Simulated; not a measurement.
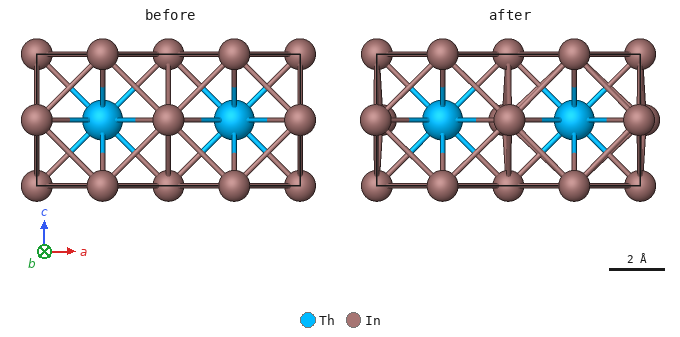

The structure of a defect cell of composition Th4In11 (coarse preliminary run) before (left) and after (right) a relaxation, at one scale.

The picture is a ball-and-stick view of the cell of the calculation (origin shifted), seen along the b axis.

Case: one In removed, atoms relaxed.

These are results of an electronic-structure code, DFT PBE, scalar-relativistic, plane waves, PAW, not measurements. (plane-wave cutoff 420 eV; k-point mesh 2 × 2 × 3; occupations gaussian; smearing width 0.05 eV; no spin polarisation; atoms relaxed in a fixed cell; force threshold 0.03 eV/Å; at most 30 steps)

**Summarise the run.**

The largest moves, 0.15 Å, are those of In atoms. Largest moves by element: In 0.15 Å, Th 0.12 Å. The lattice vectors keep their values. Among the contacts that change: In–Th 3.442 → 3.579 Å, In–In 3.442 → 3.552 Å, In–Th 3.442 → 3.358 Å, In–Th 3.442 → 3.385 Å. Over 2 geometry steps the energy falls by 89.7 meV per cell of the calculation. Largest force component: 0.3 eV/Å at the start, 0.011 eV/Å at the end. Cost: 29 s on 8 threads of Arm Neoverse N1, on a shared host, peak memory 2.3 GiB.

Limits of the set-up: the k-point mesh is coarse for a cell with partly filled bands; the periodic images lie only 4.9 Å apart, so the values are limited by the cell's size.
